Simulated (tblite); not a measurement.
# CH3BIN (SMILES C=NBI) at GFN2-xTB

Aim: the vertical ionisation energy of CH3BIN at GFN2-xTB, from 2 runs. Input form: a Python script.

Program for the calculation: tblite 0.8.0.

32 further runs of the same task are left out: 32 set aside as unsound or not needed.

## Step 1: The molecule

CH3BIN: 7 atoms, total charge 0, spin state singlet. As SMILES, `C=NBI`. Geometry: relaxed at GFN2-xTB. This is one conformer, not always the lowest.

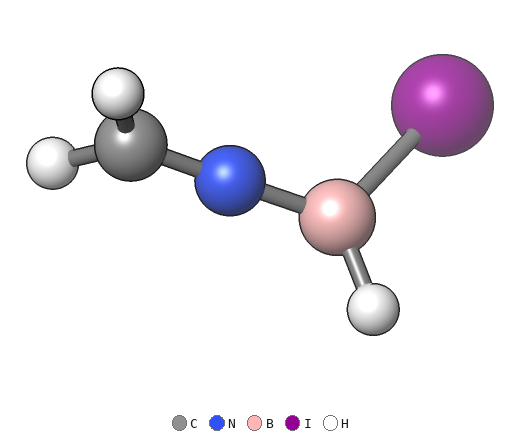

Viewed from a chosen angle; carbon grey, nitrogen blue, boron pink, iodine purple, hydrogen white.

## Step 2: Energy and gradient at GFN2-xTB

Input file run.py:

```python
import json
import numpy as np
from tblite.interface import Calculator

symbols = ["C", "N", "B", "I", "H", "H", "H"]
numbers = np.array([6, 7, 5, 53, 1, 1, 1])
positions = np.array([  # bohr
    [0.016875, 2.406377, 0.876077],
    [-0.179146, 0.271289, -0.064100],
    [-0.355061, -2.042907, -1.049289],
    [2.183465, -4.901439, 0.209967],
    [1.236599, 3.834783, 0.043029],
    [-1.027784, 2.933819, 2.564472],
    [-1.874948, -2.501922, -2.580175],
])

calc = Calculator("GFN2-xTB", numbers, positions, charge=0, uhf=0)
calc.set("accuracy", 0.1)
calc.add("spin-polarization", 1.0)
sp = calc.singlepoint()

print(f"Energy: {sp.get('energy') * 627.5095:.8f} kcal/mol")
eps = np.atleast_2d(sp.get("orbital-energies")) * 27.211386
occ = np.atleast_2d(sp.get("orbital-occupations"))
filled = occ.sum(axis=0) if eps.shape[0] == 1 else occ[0]
homo = np.nonzero(filled > 0.5)[0].max()
print(f"HOMO {eps[0, homo]:.4f} eV")
if homo + 1 < eps.shape[1]:
    print(f"LUMO {eps[0, homo + 1]:.4f} eV, gap {eps[0, homo + 1] - eps[0, homo]:.4f} eV")
mu = sp.get("dipole") * 2.541746
print(f"Dipole moment: {np.linalg.norm(mu):.4f} D, components " + " ".join(f"{c:.4f}" for c in mu))
q = sp.get("charges")
g = sp.get("gradient")
print("atom     charge      dE/dx        dE/dy        dE/dz   (Eh/bohr)")
for i, s in enumerate(symbols):
    print(f"{s:<2}{i + 1:<3} {q[i]:9.4f} {g[i, 0]:12.7f} {g[i, 1]:12.7f} {g[i, 2]:12.7f}")
print(f"gradient norm {np.linalg.norm(g):.6f} Eh/bohr")
out = {k: np.asarray(sp.get(k)).tolist() for k in ("energy", "gradient", "charges", "dipole", "orbital-energies", "orbital-occupations")}
out.update(symbols=symbols, positions=(positions * 0.529177210903).tolist())
json.dump(out, open("results.json", "w"))
```

Command:

```
python run.py
```

The program printed:

```text
------------------------------------------------------------
  cycle        total energy    energy error   density error
------------------------------------------------------------
      1     -11.54189803394  -1.1682886E+01   2.3144867E-01
      2     -11.63640011473  -9.4502081E-02   1.8695668E-01
      3     -11.65545124162  -1.9051127E-02   9.3752558E-02
      4     -11.64624798598   9.2032556E-03   5.9611375E-02
      5     -11.66712050415  -2.0872518E-02   3.1111468E-02
      6     -11.66816389780  -1.0433936E-03   2.0333780E-02
      7     -11.67104887932  -2.8849815E-03   8.8017602E-03
      8     -11.67110098866  -5.2109336E-05   3.7112748E-03
      9     -11.67109997958   1.0090799E-06   3.3107999E-03
     10     -11.67115547194  -5.5492360E-05   3.8425075E-04
     11     -11.67115716685  -1.6949074E-06   7.8668450E-05
     12     -11.67115718327  -1.6427533E-08   3.6154665E-05
     13     -11.67115719302  -9.7421324E-09   9.3024715E-06
     14     -11.67115719344  -4.2291859E-10   4.9308668E-06
     15     -11.67115719361  -1.7258017E-10   2.3256383E-06
     16     -11.67115719365  -4.0431658E-11   3.0286358E-07
------------------------------------------------------------

 total:                                   0.006 sec
Energy: -7323.76201501 kcal/mol
HOMO -10.8579 eV
LUMO -7.8410 eV, gap 3.0169 eV
Dipole moment: 5.8185 D, components -2.5562 5.2089 -0.4338
atom     charge      dE/dx        dE/dy        dE/dz   (Eh/bohr)
C 1      0.0428   -0.0000944   -0.0001883    0.0000845
N 2     -0.1609   -0.0000036    0.0001657   -0.0000135
B 3      0.2893   -0.0000992    0.0001521   -0.0000132
I 4     -0.2165    0.0001272   -0.0001001    0.0000796
H 5      0.0619   -0.0000540   -0.0000729    0.0000186
H 6      0.0620    0.0001230   -0.0000238   -0.0001641
H 7     -0.0785    0.0000010    0.0000673    0.0000081
gradient norm 0.000448 Eh/bohr
```

Wall time 0.16 s (1 thread of Intel Xeon at 2.70GHz, shared host).

## Step 3: The doublet cation, same level

Input file xtb_job.py:

```python
import json
import numpy as np
from tblite.interface import Calculator
from tblite.interface import symbols_to_numbers

geometry = """
C      0.008930     1.273400     0.463600
N     -0.094800     0.143560    -0.033920
B     -0.187890    -1.081060    -0.555260
I      1.155440    -2.593730     0.111110
H      0.654380     2.029280     0.022770
H     -0.543880     1.552510     1.357060
H     -0.992180    -1.323960    -1.365370
"""
lines = [l.split() for l in geometry.strip().splitlines()]
symbols = [l[0] for l in lines]
numbers = np.array(symbols_to_numbers(symbols))
positions = np.array([l[1:4] for l in lines], float) / 0.529177210903

calculator = Calculator("GFN2-xTB", numbers, positions, charge=1, uhf=1)
calculator.set("accuracy", 0.1)
calculator.add("spin-polarization", 1.0)
sp = calculator.singlepoint()

print(f"E(total): {sp.get('energy') * 627.5095:.8f} kcal/mol")
eps = np.atleast_2d(sp.get("orbital-energies")) * 27.211386
occ = np.atleast_2d(sp.get("orbital-occupations"))
filled = occ.sum(axis=0) if eps.shape[0] == 1 else occ[0]
homo = np.nonzero(filled > 0.5)[0].max()
print(f"HOMO {eps[0, homo]:.4f} eV")
if homo + 1 < eps.shape[1]:
    print(f"LUMO {eps[0, homo + 1]:.4f} eV, gap {eps[0, homo + 1] - eps[0, homo]:.4f} eV")
mu = sp.get("dipole") * 2.541746
print(f"|mu|: {np.linalg.norm(mu):.4f} D, components " + " ".join(f"{c:.4f}" for c in mu))
q = sp.get("charges")
g = sp.get("gradient")
print("atom     charge      dE/dx        dE/dy        dE/dz   (Eh/bohr)")
for i, s in enumerate(symbols):
    print(f"{s:<2}{i + 1:<3} {q[i]:9.4f} {g[i, 0]:12.7f} {g[i, 1]:12.7f} {g[i, 2]:12.7f}")
print(f"gradient norm {np.linalg.norm(g):.6f} Eh/bohr")
out = {k: np.asarray(sp.get(k)).tolist() for k in ("energy", "gradient", "charges", "dipole", "orbital-energies", "orbital-occupations")}
out.update(symbols=symbols, positions=(positions * 0.529177210903).tolist())
json.dump(out, open("results.json", "w"))
```

Command:

```
python xtb_job.py
```

The program printed:

```text
------------------------------------------------------------
  cycle        total energy    energy error   density error
------------------------------------------------------------
      1     -11.01660996214  -1.1157597E+01   3.7115293E-01
      2     -11.02087515239  -4.2651902E-03   2.2626080E-01
      3     -11.10532264475  -8.4447492E-02   1.5435411E-01
      4     -11.12978324146  -2.4460597E-02   1.7519291E-01
      5     -11.08822183571   4.1561406E-02   3.7961320E-01
      6     -11.14539925984  -5.7177424E-02   6.6625405E-02
      7     -11.15788390505  -1.2484645E-02   5.8070237E-02
      8     -11.15832180815  -4.3790310E-04   4.3660151E-02
      9     -11.15818767655   1.3413159E-04   1.6563557E-02
     10     -11.15855964540  -3.7196885E-04   2.8367111E-02
     11     -11.15873492916  -1.7528376E-04   8.1697300E-03
     12     -11.15850953902   2.2539015E-04   1.8184943E-02
     13     -11.15882235947  -3.1282046E-04   4.7140260E-03
     14     -11.15884891117  -2.6551694E-05   1.2150974E-03
     15     -11.15884885299   5.8178708E-08   1.8953357E-03
     16     -11.15885049260  -1.6396064E-06   1.3248979E-04
     17     -11.15885048463   7.9688540E-09   1.9629450E-04
     18     -11.15885051457  -2.9945017E-08   1.0913414E-04
     19     -11.15885051986  -5.2833915E-09   1.1542458E-05
     20     -11.15885051986  -8.9528385E-13   1.2401305E-05
     21     -11.15885052005  -1.9168134E-10   9.9935938E-06
     22     -11.15885052010  -4.9292126E-11   1.2842793E-06
------------------------------------------------------------

 total:                                   0.008 sec
E(total): -7002.28471044 kcal/mol
HOMO -17.3418 eV
LUMO -13.7516 eV, gap 3.5902 eV
|mu|: 0.9391 D, components 0.6117 -0.6351 0.3232
atom     charge      dE/dx        dE/dy        dE/dz   (Eh/bohr)
C 1      0.0406    0.0019017    0.0191357    0.0087696
N 2      0.0019   -0.0045387   -0.0281942   -0.0142265
B 3      0.2740    0.0051744    0.0085219    0.0077242
I 4      0.2377   -0.0028767    0.0039321   -0.0011817
H 5      0.1930   -0.0007812   -0.0025640    0.0004719
H 6      0.1930    0.0012385   -0.0017884   -0.0017794
H 7      0.0599   -0.0001180    0.0009568    0.0002218
gradient norm 0.040805 Eh/bohr
```

Run time: 0.16 s. Hardware: 1 thread of Intel Xeon at 2.70GHz, shared host.

## Step 4: Summary of results

Level: GFN2-xTB.

```
                                             quantity         value
                         singlet CH3BIN: total energy  -11.67116 Eh
                        singlet CH3BIN: dipole moment        5.82 D
                          singlet CH3BIN: HOMO energy     -10.86 eV
                          singlet CH3BIN: LUMO energy      -7.84 eV
                        singlet CH3BIN: HOMO–LUMO gap       3.02 eV
             singlet CH3BIN: largest force on an atom    0.012 eV/Å
                         doublet cation: total energy  -11.15885 Eh
doublet cation: HOMO energy (as the program lists it)     -17.34 eV
doublet cation: LUMO energy (as the program lists it)     -13.75 eV
             doublet cation: largest force on an atom    1.641 eV/Å
   vertical ionisation energy (to the doublet cation)     13.941 eV
```

In words: Removing an electron at fixed nuclei costs 13.94 eV (321 kcal/mol). xTB total energies overstate such differences by several eV unless an empirical shift is taken off; none is applied here. Mulliken charges (doublet cation) run from +0.00 on N2 to +0.27 on B3.
